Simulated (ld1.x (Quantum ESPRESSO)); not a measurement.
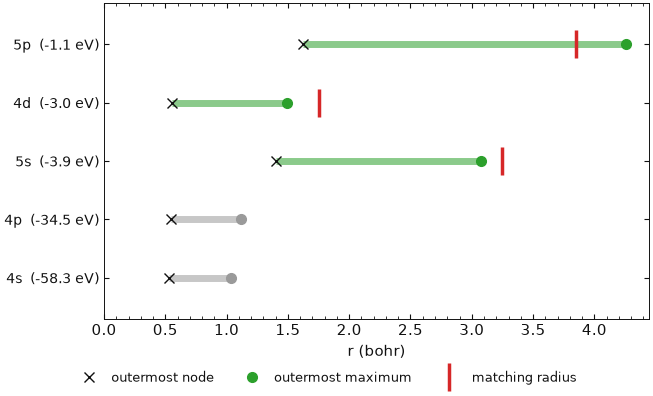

Figure 1. Outer shells of the all-electron reference atom: each bar runs from the outermost node (or the nucleus) to the outermost maximum of u(r); the tick is the radius chosen for the pseudo-wave. Shells without a tick have no pseudo-wave of their own. Levels, nodes and maxima are from ld1.x, scalar-relativistic.

- Radii against the shells: 5s: 3.25 bohr, outside the maximum; 4d: 1.75 bohr, outside the maximum; 5p: 3.85 bohr, between node and maximum.

**Pseudopotential generation for Nb (part 1 of 2)**

Niobium (Nb, Z = 41), core [Kr], reference valence 4d4 5s1 5p0, valence charge 5. Computed at this level: RRKJ potential, revPBE, scalar-relativistic, made with ld1.x (Quantum ESPRESSO) 7.5.

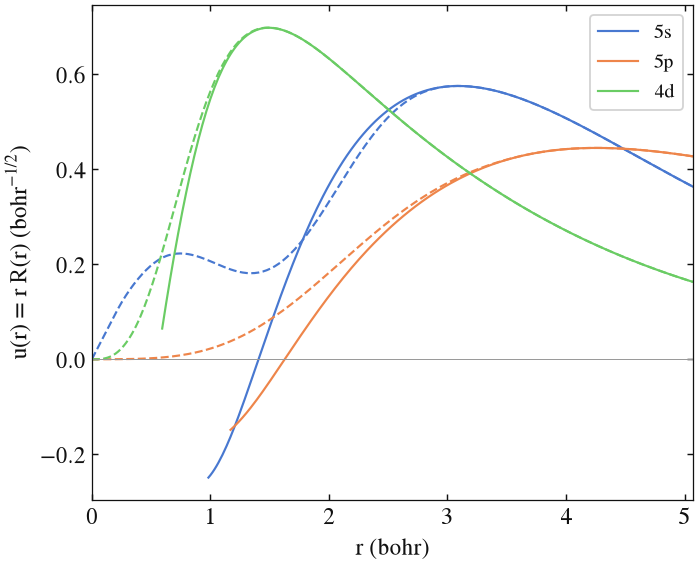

Figure 2. Pseudo-waves (dashed) against the all-electron radial functions (solid). The innermost oscillations of some all-electron curves aren't drawn. Reference configuration 4d4 5s1 5p0.

- Matching radii: 5s at 3.25 bohr; 5p at 3.85 bohr; 4d at 1.75 bohr. The curves merge smoothly, so the plot gives these only roughly.
- Nodes of the pseudo-waves: 5s has no node; 5p has no node; 4d has no node. The potential isn't sound: its ghost test gives ghost states below the valence levels: s at -38.5 eV, p at -22.4 eV.

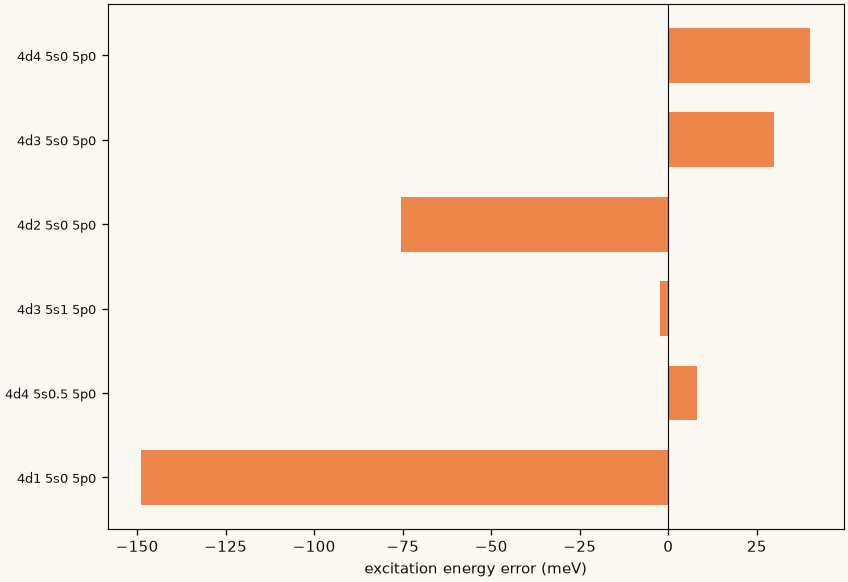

Figure 3. Errors, all-electron minus pseudo, of the energies of valence configurations relative to the unpolarised reference 4d4 5s1 5p0. Not all tests gave a result: 1 of 7 tests not solved.

- Worst configuration: 4d1 5s0 5p0 (charge +4): the error is -149 meV on an all-electron energy of +81.97 eV relative to the reference, or 0.18 %.
- Errors in meV: 4d4 5s0 5p0: +40; 4d3 5s0 5p0: +30; 4d2 5s0 5p0: -76; 4d3 5s1 5p0: -2.4; 4d4 5s0.5 5p0: +8.2; 4d1 5s0 5p0: -149.

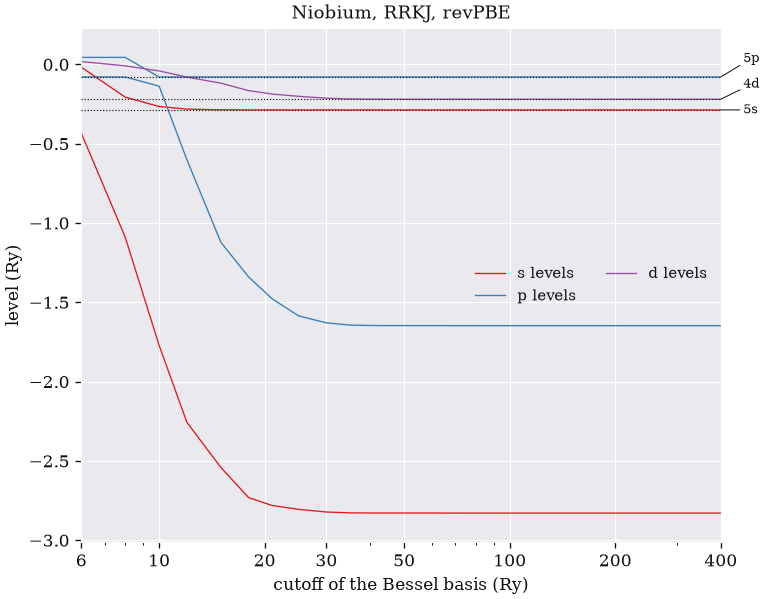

Figure 4. The pseudo-atom Hamiltonian at the reference potential is diagonalised in spherical Bessel functions (20 bohr box) up to the cutoff. Curves: the lowest levels of each channel that holds a bound state. Dotted lines: the all-electron valence levels.

- Ghost states: below the valence levels: s at -38.5 eV, p at -22.4 eV. A ghost is a state of the pseudo-atom that lies below a valence level of its channel, or is bound in a channel without one, and matches no all-electron valence level; bound levels above the valence ones can be real empty states. In Ry: s -2.83, p -1.65.
- All-electron valence levels: 5s: -0.29 Ry; 5p: -0.08 Ry; 4d: -0.22 Ry.
- Onset of the ghost: the lowest s curve lies clearly below the lowest valence level of its channel already at the lowest cutoff, 6 Ry, and ends at -2.83 Ry.

These pictures come from the run below.

**Input file**
```
 &input
   title='Nb', zed=41., rel=1, dft='REVPBE', iswitch=3,
   config='[Kr] 4d4 4f-2 5s1 5p0',
   nld=4, rlderiv=4.25, eminld=-2.0, emaxld=5.0, deld=0.02
 /
 &inputp
   pseudotype=2, tm=.false., rho0=0.02, lloc=2,
   nlcc=.false.,
   file_pseudopw='Nb.UPF', file_wfcaegen='ae.wfc', file_wfcncgen='nc.wfc', file_beta='beta', file_chi='chi'
 /
4
5S  1  0   1.00   0.00  3.25  3.25  0.0
5P  2  1   0.00   0.00  3.85  3.85  0.0
4F  4  3  -2.00   0.45  3.90  3.90  0.0
4D  3  2   4.00   0.00  1.75  1.75  0.0
 &test
   configts(1)='4d4 5s1 5p0'
 /
```

**Input of the test run**
```
 &input
   title='Nb', zed=41., rel=1, dft='REVPBE', iswitch=2,
   config='[Kr] 4d4 4f-2 5s1 5p0'
 /
 &test
   file_pseudo='Nb.UPF', nconf=8,
   configts(1)='4d4 5s1 5p0',
   configts(2)='4d4 5s0 5p0',
   configts(3)='4d3 5s0 5p0',
   configts(4)='4d2 5s0 5p0',
   configts(5)='4d3 5s1 5p1',
   configts(6)='4d3 5s1 5p0',
   configts(7)='4d4 5s0.5 5p0',
   configts(8)='4d1 5s0 5p0'
 /
```

Run as:
```bash
ld1.x < Nb.in > Nb.out
```

**The program's output**
```
     Program LD1 v.7.5
     --------------------------- All-electron run ----------------------------

     Nb
     scalar relativistic calculation

     atomic number is 41.00
     dft =REVPBE   lsd =0 sic =0 latt =0  beta=0.20 tr2=1.0E-14
     Exchange-correlation= REVPBE
                           (   1   4   4   4   0   0   0)
     mesh =1227 r(mesh) = 100.62774 a.u. xmin = -7.00 dx = 0.01250
     1 Ry =  13.60569312 eV, c = 137.03599908

     n l     nl                  e(Ry)          e(Ha)          e(eV)
     1 0     1S 1( 2.00)     -1382.4722      -691.2361    -18809.4926
     2 0     2S 1( 2.00)      -193.3720       -96.6860     -2630.9596
     2 1     2P 1( 6.00)      -172.6411       -86.3206     -2348.9019
     3 0     3S 1( 2.00)       -32.2666       -16.1333      -439.0093
     3 1     3P 1( 6.00)       -25.4902       -12.7451      -346.8123
     4 0     4S 1( 2.00)        -4.2884        -2.1442       -58.3463
     4 1     4P 1( 6.00)        -2.5345        -1.2672       -34.4835
     3 2     3D 1(10.00)       -14.4218        -7.2109      -196.2180
     4 2     4D 1( 4.00)        -0.2197        -0.1099        -2.9894
     5 0     5S 1( 1.00)        -0.2870        -0.1435        -3.9042
     5 1     5P 1( 0.00)        -0.0791        -0.0396        -1.0763

     final scf error:  5.9E-15 reached in  32 iterations

     Etot =   -7639.620497 Ry,   -3819.810248 Ha, -103942.332052 eV

     Ekin =    7866.047223 Ry,    3933.023612 Ha,  107023.024612 eV
     Encl =  -18404.967368 Ry,   -9202.483684 Ha, -250412.337944 eV
     Eh   =    3137.038364 Ry,    1568.519182 Ha,   42681.581299 eV
     Exc  =    -237.738716 Ry,    -118.869358 Ha,   -3234.600018 eV

     normalization and overlap integrals

     s(1S/1S) =  1.000000  <r> =   0.0361  <r2> =    0.0018  r(max) =   0.0235
     s(2S/2S) =  1.000000  <r> =   0.1580  <r2> =    0.0294  r(max) =   0.1335
     s(2P/2P) =  1.000000  <r> =   0.1377  <r2> =    0.0232  r(max) =   0.1066
     s(3S/3S) =  1.000000  <r> =   0.4431  <r2> =    0.2250  r(max) =   0.3961
     s(3P/3P) =  1.000000  <r> =   0.4457  <r2> =    0.2314  r(max) =   0.3912
     s(4S/4S) =  1.000000  <r> =   1.1597  <r2> =    1.5257  r(max) =   1.0371
     s(4P/4P) =  1.000000  <r> =   1.3035  <r2> =    1.9522  r(max) =   1.1179
     s(3D/3D) =  1.000000  <r> =   0.4329  <r2> =    0.2260  r(max) =   0.3367
     s(4D/4D) =  1.000000  <r> =   2.2127  <r2> =    6.2694  r(max) =   1.4902
     s(5S/5S) =  1.000000  <r> =   3.7441  <r2> =   16.1670  r(max) =   3.0769
     s(5P/5P) =  1.000000  <r> =   5.6325  <r2> =   37.6260  r(max) =   4.2585

     ------------------------ End of All-electron run ------------------------

     --------------------- Generating NC pseudopotential ---------------------

      Generating local pot.: lloc=2, matching radius rcloc =   1.7500

      Wfc   5S  rcut= 3.275  Estimated cut-off energy=        4.22 Ry
      Using 4 Bessel functions for this wfc, rho(0) = 0.020
      This function has    0 nodes for 0 < r <    3.275

      Wfc   5P  rcut= 3.805  Estimated cut-off energy=       11.89 Ry
      This function has    0 nodes for 0 < r <    3.805

      Wfc   4F  rcut= 3.902  Estimated cut-off energy=       18.65 Ry
      This function has    0 nodes for 0 < r <    3.902

     ------------------- End of pseudopotential generation -------------------

     --------------------------- All-electron run ----------------------------

     Nb
     scalar relativistic calculation

     atomic number is 41.00
     dft =REVPBE   lsd =0 sic =0 latt =0  beta=0.20 tr2=1.0E-14
     Exchange-correlation= REVPBE
                           (   1   4   4   4   0   0   0)
     mesh =1227 r(mesh) = 100.62774 a.u. xmin = -7.00 dx = 0.01250
     1 Ry =  13.60569312 eV, c = 137.03599908

     n l     nl                  e(Ry)          e(Ha)          e(eV)
     1 0     1S 1( 2.00)     -1382.4722      -691.2361    -18809.4926
     2 0     2S 1( 2.00)      -193.3720       -96.6860     -2630.9596
     2 1     2P 1( 6.00)      -172.6411       -86.3206     -2348.9019
     3 0     3S 1( 2.00)       -32.2666       -16.1333      -439.0093
     3 1     3P 1( 6.00)       -25.4902       -12.7451      -346.8123
     4 0     4S 1( 2.00)        -4.2884        -2.1442       -58.3463
     4 1     4P 1( 6.00)        -2.5345        -1.2672       -34.4835
     3 2     3D 1(10.00)       -14.4218        -7.2109      -196.2180
     4 2     4D 1( 4.00)        -0.2197        -0.1099        -2.9894
     5 0     5S 1( 1.00)        -0.2870        -0.1435        -3.9042
     5 1     5P 1( 0.00)        -0.0791        -0.0396        -1.0763

     final scf error:  5.9E-15 reached in  32 iterations

     Etot =   -7639.620497 Ry,   -3819.810248 Ha, -103942.332052 eV

     Ekin =    7866.047223 Ry,    3933.023612 Ha,  107023.024612 eV
     Encl =  -18404.967368 Ry,   -9202.483684 Ha, -250412.337944 eV
     Eh   =    3137.038364 Ry,    1568.519182 Ha,   42681.581299 eV
     Exc  =    -237.738716 Ry,    -118.869358 Ha,   -3234.600018 eV

     normalization and overlap integrals

     s(1S/1S) =  1.000000  <r> =   0.0361  <r2> =    0.0018  r(max) =   0.0235
     s(2S/2S) =  1.000000  <r> =   0.1580  <r2> =    0.0294  r(max) =   0.1335
     s(2P/2P) =  1.000000  <r> =   0.1377  <r2> =    0.0232  r(max) =   0.1066
     s(3S/3S) =  1.000000  <r> =   0.4431  <r2> =    0.2250  r(max) =   0.3961
     s(3P/3P) =  1.000000  <r> =   0.4457  <r2> =    0.2314  r(max) =   0.3912
     s(4S/4S) =  1.000000  <r> =   1.1597  <r2> =    1.5257  r(max) =   1.0371
     s(4P/4P) =  1.000000  <r> =   1.3035  <r2> =    1.9522  r(max) =   1.1179
     s(3D/3D) =  1.000000  <r> =   0.4329  <r2> =    0.2260  r(max) =   0.3367
     s(4D/4D) =  1.000000  <r> =   2.2127  <r2> =    6.2694  r(max) =   1.4902
     s(5S/5S) =  1.000000  <r> =   3.7441  <r2> =   16.1670  r(max) =   3.0769
     s(5P/5P) =  1.000000  <r> =   5.6325  <r2> =   37.6260  r(max) =   4.2585

     ------------------------ End of All-electron run ------------------------

     Computing logarithmic derivative in   4.23210
     Computing logarithmic derivative in   4.23210
     Computing the partial wave expansion
     R is outside the sphere for l=    0 j= 0.00
     R is outside the sphere for l=    1 j= 0.00
       no projector for channel:   2
     R is outside the sphere for l=    3 j= 0.00

     ---------------------- Testing the pseudopotential ----------------------

     Nb
     scalar relativistic calculation

     atomic number is 41.00   valence charge is  5.00
     dft =REVPBE   lsd =0 sic =0 latt =0  beta=0.20 tr2=1.0E-14
     mesh =1227 r(mesh) = 100.62774 xmin = -7.00 dx = 0.01250

     n l     nl             e AE (Ry)        e PS (Ry)    De AE-PS (Ry)
     3 2     4D   1( 4.00)       -0.21972       -0.21971       -0.00000
     1 0     5S   1( 1.00)       -0.28696       -0.28696        0.00000
     2 1     5P   1( 0.00)       -0.07911       -0.07911        0.00000

     eps = 2.6E-15  iter = 18

     Etot =   -7639.620497 Ry,   -3819.810248 Ha, -103942.332052 eV
     Etotps =    -9.642353 Ry,      -4.821176 Ha,    -131.190894 eV

     Ekin =      12.247259 Ry,       6.123629 Ha,     166.632446 eV
     Encl =     -29.034569 Ry,     -14.517285 Ha,    -395.035436 eV
     Ehrt =       9.234095 Ry,       4.617047 Ha,     125.636260 eV
     Ecxc =      -2.645477 Ry,      -1.322738 Ha,     -35.993545 eV
     Epseu=       0.556339 Ry,       0.278170 Ha,       7.569381 eV

     ---------------------- End of pseudopotential test ----------------------
```

**Output of the test run (extracts)**
```
     ---------------------- Testing the pseudopotential ----------------------

     Nb
     scalar relativistic calculation

     atomic number is 41.00   valence charge is  5.00
     dft =REVPBE   lsd =0 sic =0 latt =0  beta=0.20 tr2=1.0E-14
     mesh =1227 r(mesh) = 100.62774 xmin = -7.00 dx = 0.01250

     n l     nl             e AE (Ry)        e PS (Ry)    De AE-PS (Ry)
     3 2     4D   1( 4.00)       -0.21972       -0.21971       -0.00000
     1 0     5S   1( 1.00)       -0.28696       -0.28696        0.00000
     2 1     5P   1( 0.00)       -0.07911       -0.07911        0.00000

     eps = 7.1E-15  iter = 31

     Etot =   -7639.620497 Ry,   -3819.810248 Ha, -103942.332052 eV
     Etotps =    -9.642353 Ry,      -4.821176 Ha,    -131.190894 eV

     Ekin =      12.247259 Ry,       6.123629 Ha,     166.632447 eV
     Encl =     -29.034569 Ry,     -14.517285 Ha,    -395.035437 eV
     Ehrt =       9.234095 Ry,       4.617047 Ha,     125.636260 eV
     Ecxc =      -2.645477 Ry,      -1.322738 Ha,     -35.993545 eV
     Epseu=       0.556339 Ry,       0.278170 Ha,       7.569381 eV

     ---------------------- End of pseudopotential test ----------------------

     ---------------------- Testing the pseudopotential ----------------------

     Nb
     scalar relativistic calculation

     atomic number is 41.00   valence charge is  5.00
     dft =REVPBE   lsd =0 sic =0 latt =0  beta=0.20 tr2=1.0E-14
     mesh =1227 r(mesh) = 100.62774 xmin = -7.00 dx = 0.01250

     n l     nl             e AE (Ry)        e PS (Ry)    De AE-PS (Ry)
     3 2     4D   1( 4.00)       -0.67759       -0.67629       -0.00130
     1 0     5S   1( 0.00)       -0.68193       -0.67449       -0.00744  !
     2 1     5P   1( 0.00)       -0.41748       -0.41748        0.00000

     eps = 8.0E-16  iter = 14

     Etot =   -7639.140938 Ry,   -3819.570469 Ha, -103935.807329 eV
     Etotps =    -9.165742 Ry,      -4.582871 Ha,    -124.706273 eV
     dEtot_ae =       0.479558 Ry
     dEtot_ps =       0.476611 Ry,   Delta E=       0.002947 Ry

     Ekin =      12.938808 Ry,       6.469404 Ha,     176.041452 eV
     Encl =     -26.845263 Ry,     -13.422631 Ha,    -365.248409 eV
     Ehrt =       7.135135 Ry,       3.567567 Ha,      97.078452 eV
     Ecxc =      -2.394422 Ry,      -1.197211 Ha,     -32.577767 eV

     ---------------------- End of pseudopotential test ----------------------

     ---------------------- Testing the pseudopotential ----------------------

     Nb
     scalar relativistic calculation

     atomic number is 41.00   valence charge is  5.00
     dft =REVPBE   lsd =0 sic =0 latt =0  beta=0.20 tr2=1.0E-14
     mesh =1227 r(mesh) = 100.62774 xmin = -7.00 dx = 0.01250

     n l     nl             e AE (Ry)        e PS (Ry)    De AE-PS (Ry)
     3 2     4D   1( 3.00)       -1.39768       -1.40162        0.00394
     1 0     5S   1( 0.00)       -1.23270       -1.22194       -0.01077  !
     2 1     5P   1( 0.00)       -0.89343       -0.89343        0.00000

     eps = 2.9E-16  iter = 12

     Etot =   -7638.115410 Ry,   -3819.057705 Ha, -103921.854302 eV
     Etotps =    -8.139464 Ry,      -4.069732 Ha,    -110.743048 eV
     dEtot_ae =       1.505087 Ry
     dEtot_ps =       1.502889 Ry,   Delta E=       0.002198 Ry

     Ekin =      11.252755 Ry,       5.626377 Ha,     153.101527 eV
     Encl =     -22.001908 Ry,     -11.000954 Ha,    -299.351212 eV
     Ehrt =       4.443704 Ry,       2.221852 Ha,      60.459679 eV
     Ecxc =      -1.834015 Ry,      -0.917007 Ha,     -24.953043 eV

     ---------------------- End of pseudopotential test ----------------------

     ---------------------- Testing the pseudopotential ----------------------

     Nb
     scalar relativistic calculation

     atomic number is 41.00   valence charge is  5.00
     dft =REVPBE   lsd =0 sic =0 latt =0  beta=0.20 tr2=1.0E-14
     mesh =1227 r(mesh) = 100.62774 xmin = -7.00 dx = 0.01250

     n l     nl             e AE (Ry)        e PS (Ry)    De AE-PS (Ry)
     3 2     4D   1( 2.00)       -2.24358       -2.25403        0.01046  !
     1 0     5S   1( 0.00)       -1.86948       -1.86143       -0.00805  !
     2 1     5P   1( 0.00)       -1.45941       -1.45941        0.00000

     eps = 1.7E-15  iter = 10

     Etot =   -7636.303849 Ry,   -3818.151925 Ha, -103897.206765 eV
     Etotps =    -6.320153 Ry,      -3.160076 Ha,     -85.990060 eV
     dEtot_ae =       3.316647 Ry
     dEtot_ps =       3.322200 Ry,   Delta E=      -0.005553 Ry

     Ekin =       8.483845 Ry,       4.241922 Ha,     115.428589 eV
     Encl =     -15.754597 Ry,      -7.877298 Ha,    -214.352212 eV
     Ehrt =       2.133811 Ry,       1.066905 Ha,      29.031974 eV
     Ecxc =      -1.183211 Ry,      -0.591606 Ha,     -16.098410 eV

     ---------------------- End of pseudopotential test ----------------------

     ---------------------- Testing the pseudopotential ----------------------

     Nb
     scalar relativistic calculation

     atomic number is 41.00   valence charge is  5.00
     dft =REVPBE   lsd =0 sic =0 latt =0  beta=0.20 tr2=1.0E-14
     mesh =1227 r(mesh) = 100.62774 xmin = -7.00 dx = 0.01250

     n l     nl             e AE (Ry)        e PS (Ry)    De AE-PS (Ry)
     3 2     4D   1( 3.00)       -0.42338       -0.83465        0.41127  !
     1 0     5S   1( 1.00)       -0.39724       -0.76678        0.36954  !
     2 1     5P   1( 1.00)       -0.14970       -0.14970        0.00000

     eps = 3.0E-15  iter = 26

     Etot =   -7639.415095 Ry,   -3819.707548 Ha, -103939.537424 eV
     Etotps =    -9.280145 Ry,      -4.640073 Ha,    -126.262810 eV
     dEtot_ae =       0.205401 Ry
     dEtot_ps =       0.362208 Ry,   Delta E=      -0.156806 Ry

     Ekin =      10.651073 Ry,       5.325536 Ha,     144.915226 eV
     Encl =     -25.046649 Ry,     -12.523325 Ha,    -340.777025 eV
     Ehrt =       6.472824 Ry,       3.236412 Ha,      88.067252 eV
     Ecxc =      -2.160240 Ry,      -1.080120 Ha,     -29.391564 eV
     Epseu=       0.802848 Ry,       0.401424 Ha,      10.923301 eV

     ---------------------- End of pseudopotential test ----------------------
```

(Continued in part 2.) Outcome of the run: generated, with a ghost state.

Time and hardware: the run behind this took 1.7 s on one thread (processor not recorded).
